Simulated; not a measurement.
# Random alloy of the diamond Si-Ge line, x = 0.625 (64 atoms): geometry optimisation, part 2 of 3

Wanted: the relaxed structure of random alloy of the diamond Si-Ge line, x = 0.625 (64 atoms) and its electronic structure.

Kohn-Sham DFT, PBE, PAW (set soft_2), plane waves.

The cell: 24 Si and 40 Ge. The host structure and its lattice constant were typed by rule, without a check against the phase diagram. Only the Γ point is sampled in the main run, in a cell whose shortest periodic width is 11 Å.

So far. Step 3 (Cell and atoms relaxed): The relaxation changed the energy by -17.3 meV/atom, and atoms moved by 0.061 Å r.m.s., 0.10 Å at most.

**4. Structure statistics after relaxation**

Bonds before and after, by the cutoffs listed below:

```csv
pair,bonds before,bonds after,mean before (Å),mean after (Å),spread before (Å),spread after (Å)
Ge-Ge,52,52,2.443,2.477,0.025,0.009
Ge-Si,56,56,2.452,2.434,0.029,0.008
Si-Si,20,20,2.446,2.390,0.023,0.007
```

Density 4.13 g/cm³, 22.48 Å³ an atom.

Pair distribution functions g(r), in bins of 0.2 Å:

```csv
r (Å),total,Ge-Ge,Ge-Si,Si-Si
2.30,0.89,0.00,0.00,6.35
2.50,5.14,6.06,5.65,0.68
2.70,0.00,0.00,0.00,0.00
2.90,0.00,0.00,0.00,0.00
3.10,0.00,0.00,0.00,0.00
3.30,0.00,0.00,0.00,0.00
3.50,0.00,0.00,0.00,0.00
3.70,0.00,0.00,0.00,0.00
3.90,3.63,2.92,3.97,4.47
4.10,3.10,3.64,3.00,1.96
4.30,0.00,0.00,0.00,0.00
4.50,0.17,0.20,0.11,0.28
4.70,4.71,4.73,4.67,4.82
4.90,0.01,0.03,0.00,0.00
5.10,0.00,0.00,0.00,0.00
5.30,0.00,0.00,0.00,0.00
5.50,0.25,0.23,0.21,0.45
5.70,1.43,1.61,1.21,1.67
5.90,0.00,0.00,0.00,0.00
6.10,2.38,2.47,2.28,2.49
6.30,0.45,0.35,0.58,0.31
6.50,0.00,0.00,0.00,0.00
6.70,0.02,0.00,0.05,0.00
6.90,4.36,4.09,4.80,3.62
7.10,0.11,0.10,0.13,0.04
7.30,2.51,2.46,2.59,2.40
7.50,0.15,0.18,0.12,0.18
7.70,0.00,0.00,0.00,0.00
```

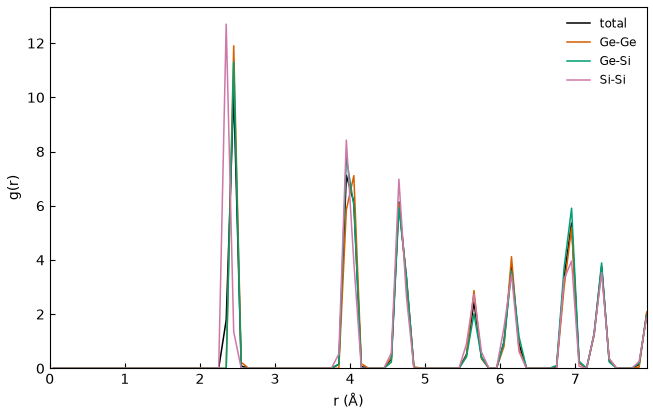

Pair distribution functions.

Bonds by pair of elements; cutoffs follow the first minimum of g(r), held within bounds set by covalent radii, and pairs that aren't listed don't count as bonded:

```csv
pair A-B,cutoff (Å),bonds,mean length (Å),spread (Å),shortest (Å),B about A,A about B
Ge-Ge,2.88,52,2.48,0.009,2.46,2.6,2.6
Ge-Si,2.83,56,2.43,0.008,2.42,1.4,2.33
Si-Si,2.83,20,2.39,0.007,2.37,1.67,1.67
```

How many atoms have how many bonded neighbours:

```csv
element,mean,4
Ge,4,40
Si,4,24
```

Bond angles (no mean is given where the spread exceeds 20°):

```csv
angle,count,mean (°),spread (°)
Ge-Ge-Si,110,110,1.1
Ge-Ge-Ge,101,109,1.2
Ge-Si-Si,76,110,1
Ge-Si-Ge,46,109,0.8
Si-Ge-Si,29,110,1.1
```

Rings of the network by King's shortest-path rule, up to 12 atoms, one path for each pair of neighbours; H, halogens, alkali and alkaline-earth atoms are left out, and the last column divides by all other atoms, bonded or not:

```csv
ring size (atoms),rings,per network atom
6,127,1.98
```

By these cutoffs all Ge atoms have 4 and all Si atoms have 4 bonded neighbours. The Ge-Ge-Si angle averages 110° with a spread of 1.1°. All rings counted have 6 atoms.

**5. Single point at the relaxed geometry**

One more single point at the end of the walk gives the fuller output and checks the residual forces.

File input.yaml:

```yaml
crystal:
  lattice:
    - [11.28458, 0.00079, -0.00264]
    - [0.00079, 11.28963, -0.00178]
    - [-0.00264, -0.00178, 11.29112]
  atoms:
    - { symbol: Si, position: [0.00411, 0.99951, 0.99865] }
    - { symbol: Si, position: [0.12455, 0.12252, 0.12258] }
    - { symbol: Ge, position: [0.0018, 0.24818, 0.24652] }
    - { symbol: Ge, position: [0.12627, 0.37468, 0.37426] }
    [... 54 atom lines left out ...]
    - { symbol: Si, position: [0.5021, 0.74725, 0.75257] }
    - { symbol: Si, position: [0.62368, 0.8701, 0.87566] }
    - { symbol: Ge, position: [0.75202, 0.50338, 0.74982] }
    - { symbol: Si, position: [0.87397, 0.6268, 0.87808] }
    - { symbol: Ge, position: [0.74755, 0.7505, 0.50487] }
    - { symbol: Si, position: [0.87347, 0.87312, 0.6276] }
kpoints:
  mp_grid: { grid: [1, 1, 1] }
hamiltonian:
  xc: pbe
scf:
  occupations: { method: fermi_dirac, width: 0.025 }
output:
  forces: true
  stress: true
  populations: true
  dos:
    method: { smearing: { sigma: 0.08 } }
    de: 0.05
    projected: { site_lists: { Ge: [Ge], Si: [Si] } }
  eigenvalues: true
  write_density: true
  write_potential: true
  volumetric_format: npy
```

Command:

```
$ dft run input.yaml --threads 4 --pin off --max-ram 8192MiB --backend cpu --events-out ev --progress --plain --runs-dir out
```

Numbers of over 12 decimals in the logs are rounded to 6 here.

Output:

```text
[...]
Crystal: 64 atoms, lattice volume = 1438.474 Å³
Basis set: ecut = 420 eV, 28133 PW (Γ), exchange–correlation on 160×160×160 points (8 copies of the dense FFT grid, shifted against one another)
Bands: 394, of which v1, the nominal top of the filled ones, is band 328 counted from 1 (327 counted from 0)
Symmetry: 1 space group operations
[...]
k-points: 1
[...]
SCF iter   1: F=—  HF=-187049.815248 eV  |F-HF|=—  |Δ(HF+E_count)|=         —  Δρ=2.13e-3  dr2=1.11e-1  ethr=1.77e-3  ⟨swp⟩=6.0  Hψ=1392  notcnv=0  defer=30
[...]
SCF iter   9: F=-187049.782313 eV  HF=-187049.782313 eV  |F-HF|=1.77e-8  |Δ(HF+E_count)|=   2.86e-7  Δρ=1.04e-6  dr2=3.37e-8  ethr=1.52e-11  ⟨swp⟩=17.0  Hψ=3587  notcnv=0
SCF 1 converged in 9 iterations: F = -187049.782313 eV  dr2 = 3.37e-8
[...]
SCF converged after 9 iterations
Free energy (F): -187049.782313 eV
[...]
Internal energy: -187049.781253 eV  (E = F + TS)
E sigma→0 (E₀):  -187049.781783 eV
Entropy (-TS):   -0.001060 eV (-0.017 meV/atom)
Fermi energy:    7.549804 eV
[...]
--- Forces (eV/Å), atoms counted from 1 ---
  atom   1  Si     0.00052791     0.00113913     0.01105235
  atom   2  Si     0.00053509    -0.00181283    -0.00066738
  atom   3  Ge    -0.00086706    -0.00312431    -0.00283571
  atom   4  Ge    -0.00805473     0.00364670     0.00706185
  atom   5  Ge    -0.00084439     0.00010214    -0.00099507
  atom   6  Si    -0.00078379    -0.00213232    -0.00024884
  atom   7  Ge    -0.00303422     0.00170636     0.00398363
  atom   8  Ge    -0.00239436    -0.00550972    -0.00114810
  atom   9  Ge     0.00223276    -0.00143945    -0.01058666
  atom  10  Ge     0.00062451     0.00273587     0.00152796
  atom  11  Si    -0.01052608     0.00758213    -0.00698919
  atom  12  Ge    -0.00099021     0.00451782    -0.00575305
  atom  13  Ge     0.00561530    -0.00470566    -0.00150495
  atom  14  Ge    -0.00497237     0.00536645     0.00082552
[...]
atom  63  Ge     0.00904208    -0.00140904    -0.00356981
  atom  64  Si    -0.00946984     0.00316295     0.00621550
  max |Σ_I F_I| component: 3.60e-6 eV/Å
--- Stress (GPa, compression-positive) ---
        0.006751      -0.009783       0.011782
       -0.009783      -0.003365       0.004244
        0.011782       0.004244      -0.004902
  P = ⅓ Tr σ = -0.0005 GPa (-0.005 kbar)
--- Band table (eV) ---
[...]
--- Löwdin populations: 64 sites ---
  site symbol       q [e]
     0     Si      3.9287
     1     Si      3.9072
     2     Ge     13.9999
[...]
63     Si      3.8971
  spilling = 0.002501 (of n_electrons = 656.000000)
```

Wall time 20 s (4 threads of Arm Neoverse V2, shared host); peak memory 1.8 GiB.

Numbers from this run:

| Quantity | Value |
| --- | --- |
| free energy | -187049.7823 eV |
| free energy per atom | -2922.6528 eV/atom |
| SCF cycles | 9 |
| pressure | -0.0005055 GPa |
| r.m.s. force component | 0.00518 eV/Å |
| longest force | 0.02004 eV/Å |
| Fermi energy | 7.55 eV |
| gap (highest filled to lowest empty level) | 0.3632 eV |
| spilling of the projection | 0.002501 |

Löwdin charges by element (they lack the spilled electrons, 0.026 e an atom on average):

```csv
element,coordination,atoms,mean charge (e),spread,least,most
Ge,all,40,-0.0051,0.0185,-0.0524,0.028
Si,all,24,0.0768,0.0169,0.0441,0.103
```

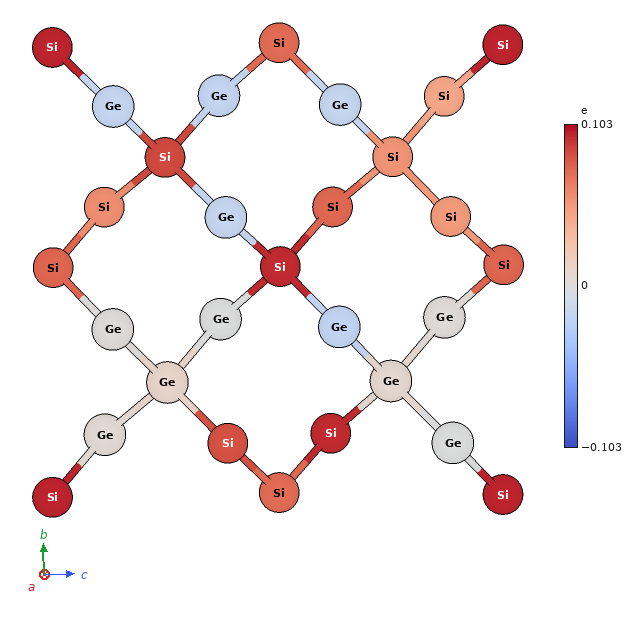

Atoms coloured by Löwdin charge. Drawn is a slice 5 Å thick, seen along the normal of the bc plane.

Charge against the make-up of the first shell:

```csv
Si neighbours of Ge,atoms,mean charge (e)
0,6,0.022
1,18,0.003
2,11,-0.017
3,4,-0.036
4,1,-0.052
```

Density of states as counts of states in windows of 1 eV (from the Fermi level), total and the larger projections:

```csv
from (eV),to (eV),total,Ge p,Si p,Ge s,Si s
-14,-13,0.0,0.0,0.0,0.0,0.0
-13,-12,2.0,0.0,0.0,1.4,0.6
-12,-11,12.0,1.9,1.1,6.4,2.5
-11,-10,32.0,5.1,3.1,15.6,8.0
-10,-9,0.0,0.0,0.0,0.0,0.0
-9,-8,36.0,7.6,5.0,14.9,8.4
-8,-7,8.0,3.2,2.0,1.7,1.0
-7,-6,21.0,5.7,4.4,7.0,3.8
-6,-5,3.0,1.1,0.4,0.3,1.1
-5,-4,22.2,7.2,8.2,3.8,2.7
-4,-3,49.1,30.8,16.6,0.8,0.5
-3,-2,22.6,13.6,8.9,0.0,0.0
-2,-1,42.1,27.7,14.0,0.0,0.0
-1,0,6.0,4.1,1.7,0.0,0.0
0,1,32.8,10.1,7.3,8.4,4.6
1,2,19.8,7.5,5.4,3.5,1.6
2,3,23.4,9.4,5.2,2.7,2.3
3,4,21.5,9.4,6.6,1.0,0.3
```

Between -25 and -14 eV lie 400 more states.

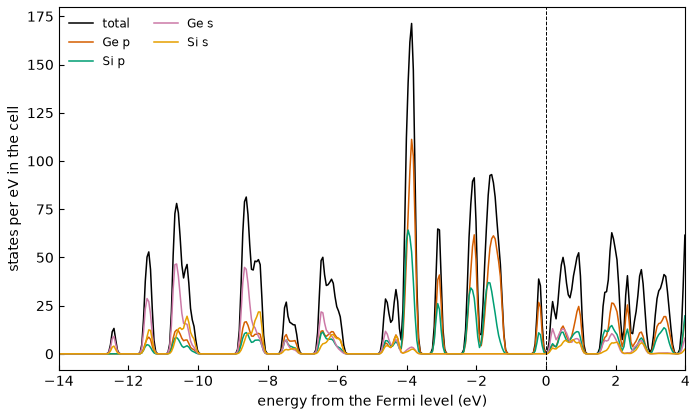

Total and projected density of states, with the broadening of the input.

The levels nearest the highest filled one (over half full), pooled over k-points and spins:

```csv
level less the highest filled one (eV),occupation
-1.17,2
-1.13,2
-1.10,2
-0.014,2.00
-0.0083,2.00
0,2.00
0.363,0.002
0.388,0.001
0.531,0
0.581,0
0.637,0
0.673,0
```

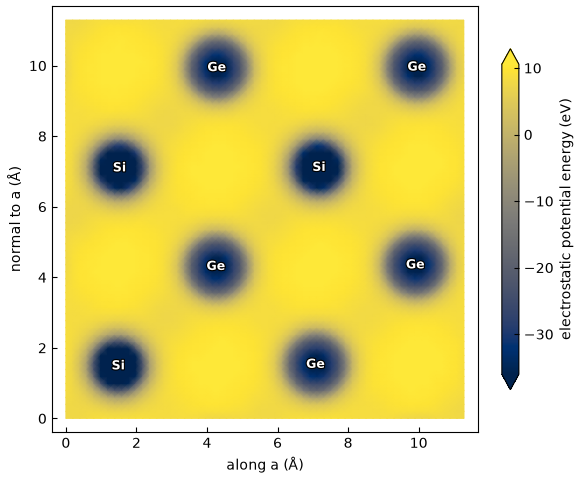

Electrostatic potential energy in the ac plane at fractional y = 0.003, with atoms of Si and Ge within 0.2 Å of it. With pseudopotentials it is smooth inside the atoms' cores, unlike the true potential. The map starts off the cell's origin, so that atoms lie inside it.

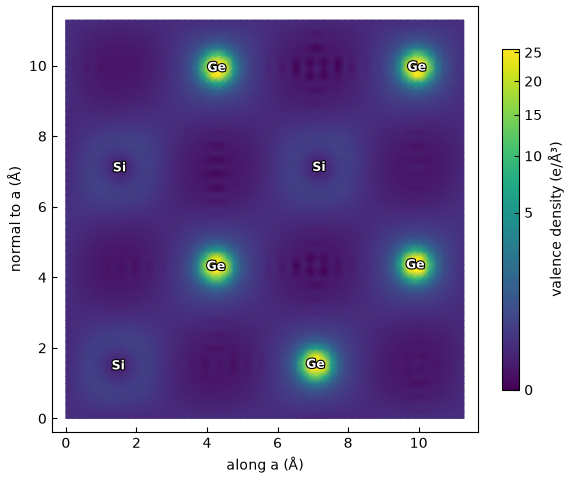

Valence density in the ac plane at fractional y = 0.003, with atoms of Si and Ge within 0.2 Å of it. It is the smooth field of the valence electrons, not physical close to the nuclei. The map starts off the cell's origin, so that atoms lie inside it. The colour scale is stretched toward low values.

Mean Löwdin charges: Ge -0.01, Si +0.08 e. Charges this small depend on the projection, at times even in sign. The charge on Ge changes by -0.019 e for each Si neighbour that takes the place of another kind, on average. Just under the Fermi level the largest share is Ge p (71 % of the projected weight), just over it Ge s (43 % of the projected weight).

A closer look about Ge27, whose charge lies farthest from its element's mean: 8 atoms, nearest first, numbered in the order of the input, with positions taken from that point.

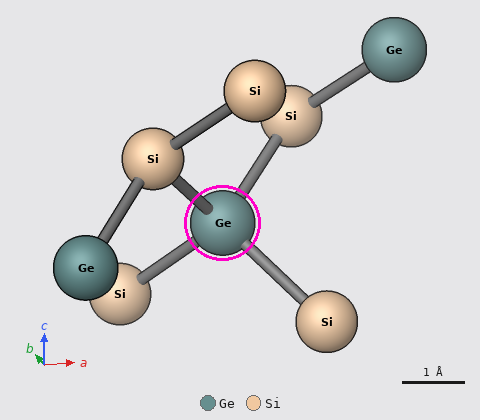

The atoms of the table, within 3.9 Å (arrows a, b, c point along x, y, z); some may hide others; the central atom is ringed.

```csv
atom,x,y,z,distance (Å),bonds,Löwdin charge (e)
Ge27,0.00,0.00,0.00,0.00,4,-0.05
Si28,1.40,1.41,1.41,2.43,4,0.09
Si64,-1.42,1.39,-1.41,2.44,4,0.10
Si62,-1.42,-1.39,1.42,2.44,4,0.07
Si26,1.44,-1.42,-1.39,2.45,4,0.10
Si17,-0.01,-2.76,2.77,3.91,4,0.08
Ge23,2.82,-0.03,2.75,3.94,4,-0.04
Ge61,-2.79,-2.79,-0.03,3.95,4,-0.04
```

The column of bonds counts only the pairs Ge-Ge within 2.88 Å, Ge-Si within 2.83 Å, Si-Si within 2.83 Å; other neighbours, such as metal atoms beside each other in a compound, aren't counted, and periodic images can show an atom twice.

**6. K-mesh 2×2×2**

Large cells are often run on few k-points; this run checks whether the reference had enough.

input.yaml, as its differences from that of step 5:

```diff
@@ -8,3 +8,3 @@
 kpoints:
-  mp_grid: { grid: [1, 1, 1] }
+  mp_grid: { grid: [2, 2, 2] }
 hamiltonian:
@@ -22,4 +22 @@
   eigenvalues: true
-  write_density: true
-  write_potential: true
-  volumetric_format: npy
```

Output:

```text
[...]
Crystal: 64 atoms, lattice volume = 1438.474 Å³
Basis set: ecut = 420 eV, 28133 PW (Γ), exchange–correlation on 160×160×160 points (8 copies of the dense FFT grid, shifted against one another)
Bands: 394, of which v1, the nominal top of the filled ones, is band 328 counted from 1 (327 counted from 0)
Symmetry: 1 space group operations
[...]
k-points: 8
[...]
SCF iter   1: F=—  HF=-187057.477486 eV  |F-HF|=—  |Δ(HF+E_count)|=         —  Δρ=1.33e-3  dr2=8.02e-2  ethr=1.77e-3  ⟨swp⟩=6.0  Hψ=11464  notcnv=0  defer=80
[...]
SCF iter   9: F=—  HF=-187057.453968 eV  |F-HF|=—  |Δ(HF+E_count)|=   3.42e-7  Δρ=1.77e-6  dr2=1.38e-7  ethr=3.01e-10  ⟨swp⟩=2.8  Hψ=4979  notcnv=0  defer=427
SCF iter  10: F=-187057.453968 eV  HF=-187057.453968 eV  |F-HF|=1.25e-9  |Δ(HF+E_count)|=   5.31e-8  Δρ=3.61e-7  dr2=4.38e-9  ethr=1.52e-11  ⟨swp⟩=9.6  Hψ=12664  notcnv=0
SCF 1 converged in 10 iterations: F = -187057.453968 eV  dr2 = 4.38e-9
[...]
SCF converged after 10 iterations
Free energy (F): -187057.453968 eV
[...]
Internal energy: -187057.453847 eV  (E = F + TS)
E sigma→0 (E₀):  -187057.453908 eV
Entropy (-TS):   -0.000121 eV (-0.002 meV/atom)
Fermi energy:    7.508353 eV
[...]
Σ components = -187057.453968   (vs F -187057.453968, Δ=0.00e0)
--- Forces (eV/Å), atoms counted from 1 ---
  atom   1  Si     0.00933572    -0.00542774     0.01227686
  atom   2  Si    -0.00293432    -0.01502490    -0.00456492
  atom   3  Ge    -0.01341411    -0.00002572     0.00403746
  atom   4  Ge    -0.00472569     0.00519863     0.00587400
[...]
atom  64  Si    -0.00590049     0.00138666     0.00556127
  max |Σ_I F_I| component: 2.30e-6 eV/Å
--- Stress (GPa, compression-positive) ---
       -0.203711      -0.003836       0.012655
       -0.003836      -0.231027       0.007125
        0.012655       0.007125      -0.239677
  P = ⅓ Tr σ = -0.2248 GPa (-2.248 kbar)
--- Band table (eV; the first three rows and the last of 8) ---
[...]
--- Löwdin populations: 64 sites ---
  site symbol       q [e]
     0     Si      3.9348
     1     Si      3.9183
     2     Ge     13.9964
[...]
63     Si      3.9009
  spilling = 0.002527 (of n_electrons = 656.000000)
```

Elapsed: 3.3 min, on 4 threads; peak memory 6.3 GiB; 13 min of CPU time.

The program notes that it cut back its work space to fit the memory limit.

Geometry and reference: those of the single point at the relaxed geometry.

Forces differ from those of the single point at the relaxed geometry by 14 meV/Å r.m.s.; the energy by -120 meV/atom, the pressure by -0.22 GPa and the gap by +0.0055 eV. It took 3.3 min and 10 cycles; the reference's time can't be set against it, since the two runs asked for unlike analyses.

(Continued in part 3 of 3.)

[Logs are printed without paths, hosts, clocks, repeated set-up lines and the standing remarks that a program may print on its own settings, such as how far it seeks lower states.]

[Hosts, paths, dates, database ids (printed as entryN), source tags and the programs' standing remarks are cut or masked in the printed files.]
